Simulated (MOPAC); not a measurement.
# C2H7GaO (SMILES [CH3][Ga]([CH3])[OH]) at PM7

We compute a geometry optimisation of C2H7GaO. 

Program for the calculation: MOPAC 23.2.5.

11 further runs of the same task are left out: 2 that didn't finish, 9 set aside as unsound or not needed.

**1. The molecule**

The species is C2H7GaO (11 atoms), meant as a singlet with charge 0. SMILES: `[CH3][Ga]([CH3])[OH]`. All atoms were displaced at random from a relaxed shape. The run starts from this shape.

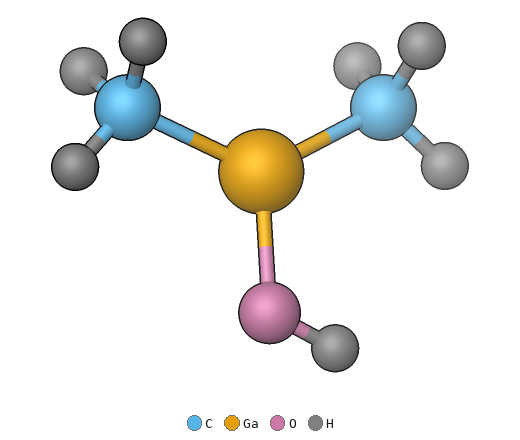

The structure, seen from a chosen angle (carbon blue, gallium amber, oxygen pink, hydrogen grey).

**2. A structure relaxation at PM7**

job.mop reads:

```
pm7 gnorm=0.01 singlet mullik cycles=300 gradients disp threads=1 aux(precision=6)
C2H7GaO, PM7
[CH3][Ga]([CH3])[OH]
C      1.096179 +1     1.526242 +1    -0.190616 +1
Ga    -0.191646 +1     0.130560 +1     0.233275 +1
C     -0.383281 +1    -1.670091 +1    -0.476301 +1
O     -1.343732 +1     0.640509 +1     1.531720 +1
H      2.132852 +1     1.180703 +1    -0.006008 +1
H      0.924569 +1     2.434296 +1     0.401276 +1
H      1.047628 +1     1.785796 +1    -1.260335 +1
H      0.507949 +1    -2.277755 +1    -0.249345 +1
H     -0.463676 +1    -1.644585 +1    -1.566687 +1
H     -1.261847 +1    -2.197531 +1    -0.093795 +1
H     -2.017322 +1    -0.028084 +1     1.763417 +1
```

The run is started by

```bash
$ mopac job.mop
```

job.out:

```text
MOPAC v23.2.5
PM7 CALCULATION RESULTS
[...]
 *  GNORM      - EXIT WHEN GRADIENT NORM DROPS BELOW 0.010
[...]
           Empirical Formula: C2 H7 O Ga  =    11 atoms
      MOLECULAR POINT GROUP   :   Cs
[...]
 CYCLE:     1 TIME:   0.004 TIME LEFT:  2.00D  GRAD.:    46.700 HEAT: -66.76270
[...]
 CYCLE:   198 TIME:   0.000 TIME LEFT:  2.00D  GRAD.:     0.057 HEAT: -68.51700
[...]
     SCF FIELD WAS ACHIEVED
[...]
                              SUM =        -68.51700 KCAL/MOL = FINAL HEAT OF FORMATION
          TOTAL ENERGY            =       -696.08694 EV
          ELECTRONIC ENERGY       =      -2020.56596 EV
          CORE-CORE REPULSION     =       1324.47902 EV
          COSMO AREA              =        121.20 SQUARE ANGSTROMS
          COSMO VOLUME            =        104.55 CUBIC ANGSTROMS
          GRADIENT NORM           =          0.05710          =       0.01722 PER ATOM
          IONIZATION POTENTIAL    =         10.701891 EV
          HOMO LUMO ENERGIES (EV) =        -10.702  1.178
          NO. OF FILLED LEVELS    =         12
          MOLECULAR WEIGHT        =        116.8117         POINT GROUP:  C1
[...]
                             CARTESIAN COORDINATES
   1    C        1.034781931     1.616323699    -0.229064426
   2   Ga       -0.143490486     0.114020352     0.199544814
   3    C       -0.450015678    -1.698339537    -0.488621323
   4    O       -1.212644109     0.542791744     1.593342468
   5    H        2.074707910     1.369715937    -0.016796778
   6    H        0.754499771     2.476709248     0.386621018
   7    H        0.950029417     1.899188415    -1.277354793
   8    H       -0.258165945    -2.436815071     0.290290561
   9    H        0.200307999    -1.913970307    -1.335077781
  10    H       -1.485282026    -1.810010985    -0.812117834
  11    H       -1.846461350    -0.018527300     1.963265277
           Empirical Formula: C2 H7 O Ga  =    11 atoms
[...]
              NET ATOMIC CHARGES AND DIPOLE CONTRIBUTIONS
  ATOM NO.   TYPE          CHARGE      No. of ELECS.   s-Pop       p-Pop
    1          C          -0.603923        4.6039     1.04563     3.55829
    2         Ga           0.744272        2.2557     1.10708     1.14865
    3          C          -0.631745        4.6317     1.04914     3.58260
    4          O          -0.842990        6.8430     1.76641     5.07658
    5          H           0.160390        0.8396     0.83961
    6          H           0.176614        0.8234     0.82339
    7          H           0.159145        0.8409     0.84085
    8          H           0.163293        0.8367     0.83671
    9          H           0.160994        0.8390     0.83901
   10          H           0.163322        0.8367     0.83668
   11          H           0.350628        0.6494     0.64937
 DIPOLE           X         Y         Z       TOTAL
 POINT-CHG.     1.403    -1.560    -2.388     3.179
 HYBRID        -0.598    -0.132     0.579     0.842
 SUM            0.805    -1.692    -1.809     2.605
[...]
 * JOB ENDED NORMALLY *
[...]
```

Wall time 0.6 s (1 thread of Arm Neoverse V2, shared host).

Step by step:

```
step  energy from the first frame kept (eV)  largest force (eV/Å)
   0                                 0.0000                1.2388
   8                                -0.0634                0.1068
  16                                -0.0741                0.0248
  24                                -0.0745                0.0070
  32                                -0.0745                0.0031
  40                                -0.0745                0.0034
  48                                -0.0745                0.0067
  56                                -0.0744                0.0627
  64                                -0.0746                0.0425
  72                                -0.0747                0.0099
  80                                -0.0748                0.0102
  88                                -0.0749                0.0038
  96                                -0.0746                0.1113
 104                                -0.0751                0.0068
 112                                -0.0752                0.0388
 120                                -0.0752                0.0725
 128                                -0.0753                0.0106
 136                                -0.0754                0.0151
 144                                -0.0756                0.0042
 152                                -0.0757                0.0021
 160                                -0.0758                0.0060
 168                                -0.0760                0.0024
 176                                -0.0760                0.0070
 184                                -0.0760                0.0148
 192                                -0.0761                0.0080
 197                                -0.0761                0.0011
```

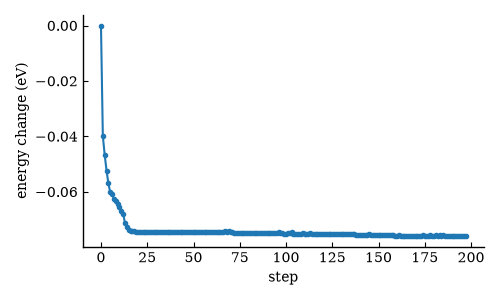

Energy along the run.

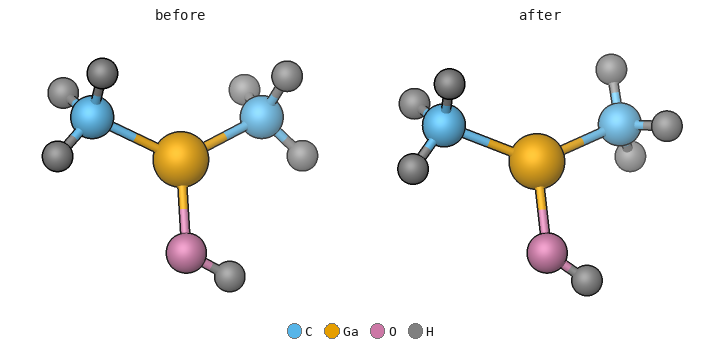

Before and after, at one scale.

After the run. Bond lengths: C1–Ga2 1.957 Å, Ga2–C3 1.963 Å, Ga2–O4 1.808 Å, C1–H5 1.090 Å, C1–H6 1.094 Å, C1–H7 1.089 Å, C3–H8 1.090 Å, C3–H9 1.089 Å, C3–H10 1.090 Å, O4–H11 0.924 Å. Some angles: C1–Ga2–C3 136.6°, C1–Ga2–O4 110.0°, C3–Ga2–O4 113.4°, Ga2–C1–H5 111.0°, Ga2–C1–H6 109.0°, Ga2–C1–H7 111.3°, Ga2–C3–H8 110.3°, Ga2–C3–H9 111.2°, Ga2–C3–H10 110.3°, Ga2–O4–H11 124.8°.

**3. Summary of results**

At PM7:

```
               quantity           value
total energy at the end    -25.58072 Eh
          dipole moment          2.60 D
            HOMO energy       -10.70 eV
            LUMO energy         1.18 eV
          HOMO–LUMO gap        11.88 eV
      dispersion energy    -2.25 kJ/mol
      heat of formation  -68.5 kcal/mol
```

At the final geometry: Bond lengths: C1–Ga2 1.957 Å, Ga2–C3 1.963 Å, Ga2–O4 1.808 Å, C1–H5 1.090 Å, C1–H6 1.094 Å, C1–H7 1.089 Å, C3–H8 1.090 Å, C3–H9 1.089 Å, C3–H10 1.090 Å, O4–H11 0.924 Å. Some angles: C1–Ga2–C3 136.6°, C1–Ga2–O4 110.0°, C3–Ga2–O4 113.4°, Ga2–C1–H5 111.0°, Ga2–C1–H6 109.0°, Ga2–C1–H7 111.3°, Ga2–C3–H8 110.3°, Ga2–C3–H9 111.2°, Ga2–C3–H10 110.3°, Ga2–O4–H11 124.8°. The optimisation took 197 steps and changed the energy by -0.076 eV.
